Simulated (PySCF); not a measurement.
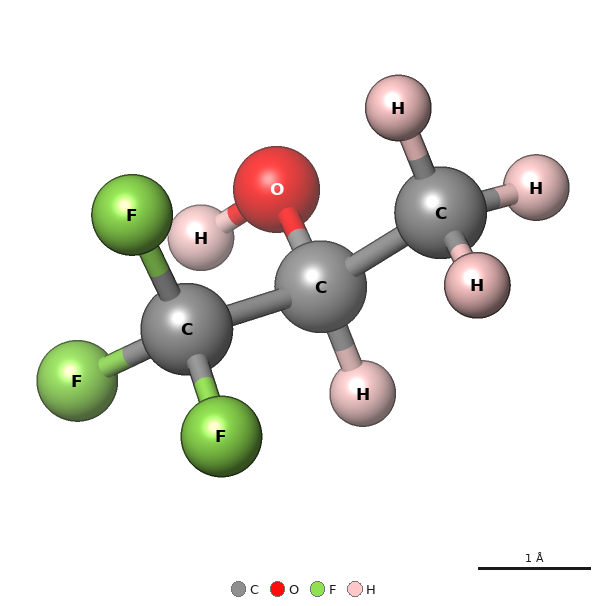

Distant atoms are faded towards the background colour. The geometry was computed by an optimisation with PBE0-D3(BJ)/def2-SVP. No frequency run is at hand to confirm it as a minimum. Masses are those of the most abundant isotopes; constants are for the rigid equilibrium geometry.

### Classify the rotor and give the rotational constants (GHz).

An asymmetric top (C1): A = 3.55, B = 2.43, C = 1.99 GHz. Ray's parameter κ is −0.43, nearer the prolate limit.

The PBE0-D3(BJ)/def2-SVP geometry optimisation behind this (12 atoms in its input) needed 40 s (wall time) on one thread (processor not recorded).
